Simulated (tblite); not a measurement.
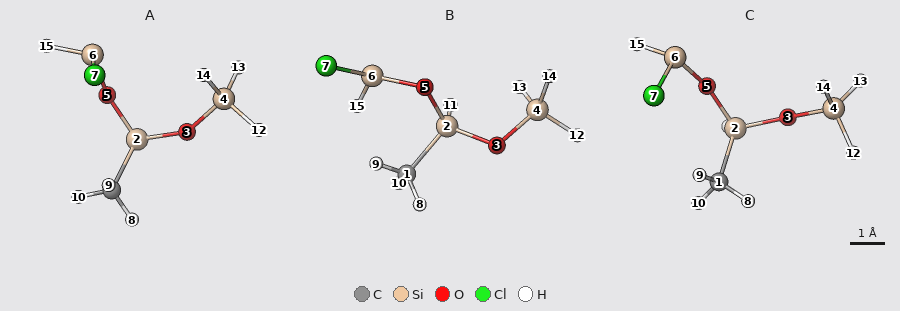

3 geometries from one relaxation of CH8ClO2Si3 (multiplicity 2), in shuffled order. Style: ball-and-stick. Shown at a tilt.

Theory: GFN2-xTB geometry optimisation, gas phase (tblite 0.8.0). 

### Order the frames from highest to lowest energy.

B, C, A. They are steps 0, 116, 227, at +1.645 eV, +0.056 eV relative to the last. After 227 geometry steps the energy has fallen by 1.645 eV. The largest move after the best rigid fit is that of Cl7, 2.09 Å. By element the largest moves are Cl 2.09 Å, H 1.91 Å, O 1.71 Å, Si 1.02 Å, C 0.51 Å. Some distances before and after: Si2–Si6 2.737 → 3.143 Å, Si2–Si4 2.746 → 3.125 Å, O3–Si4 1.712 → 1.623 Å, O5–Si6 1.699 → 1.617 Å. Among the angles between lasting bonds that change: Si2–O5–Si6 107.1° → 151.0°, Si2–O3–Si4 107.8° → 149.2°, O5–Si6–H15 113.9° → 102.9°. Groups turn about O5–Si6 by about 170°, Si2–O5 by about 135°, Si2–O3 by about 75°. The run took 1.9 s on 1 thread of Arm Neoverse V2, with other jobs on the host.
